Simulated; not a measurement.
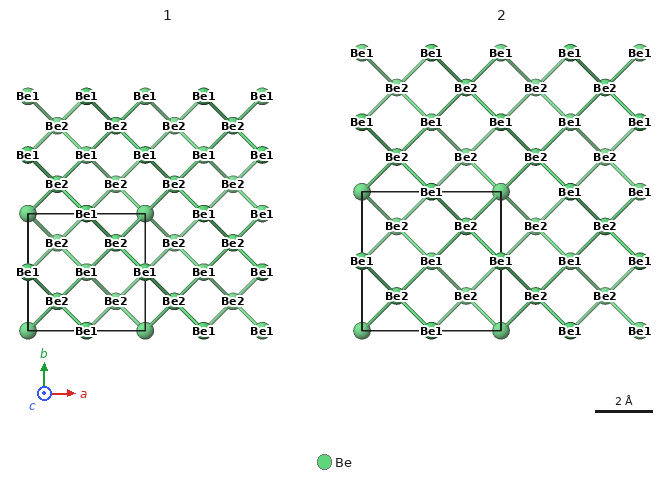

Two geometries of a crystal of Be (built on the diamond_227 type) (coarse preliminary run), drawn at one scale. One is the start of a relaxation, the other its converged end. The picture is a ball-and-stick view of the conventional cell (4 times the calculation's cell), repeated 2 × 2 × 1 with one cell outlined, seen along the c axis. Lengths and directions refer to the drawn axes.

Level of theory: DFT r2SCAN, scalar-relativistic, plane waves, PAW. (plane-wave cutoff 500 eV; k-point mesh 8 × 8 × 8; occupations gaussian; smearing width 0.1 eV; no spin polarisation; cell and atoms relaxed; force threshold 0.04 eV/Å; at most 70 steps)

Q: Which one is relaxed?

A: Structure 2 is the relaxed one. Case: diamond type (Fd-3m, No. 227). No atom moves by more than 0.005 Å relative to the cell. Cell: a = b = c 4.171 → 4.948 Å (+18.6 %). Volume +66.9 %. Some distances before and after: Be1–Be2 1.806 → 2.142 Å. The space group stays Fd-3m (No. 227). The energy falls by 1.256 eV per cell of the calculation in 4 accepted moves (5 points after the start). All forces vanish by symmetry, so only the cell relaxes. The pressure goes from 49.05 to −0.19 GPa. At 1 point the geometry stayed and the basis and grid were re-selected for the new cell (energy shift of 1.8 meV per cell of the calculation at most each time).

Cost: the r2SCAN cell relaxation behind this (2 atoms in its input) needed 6.4 s of wall time on one thread (processor not recorded). The program was a development build.
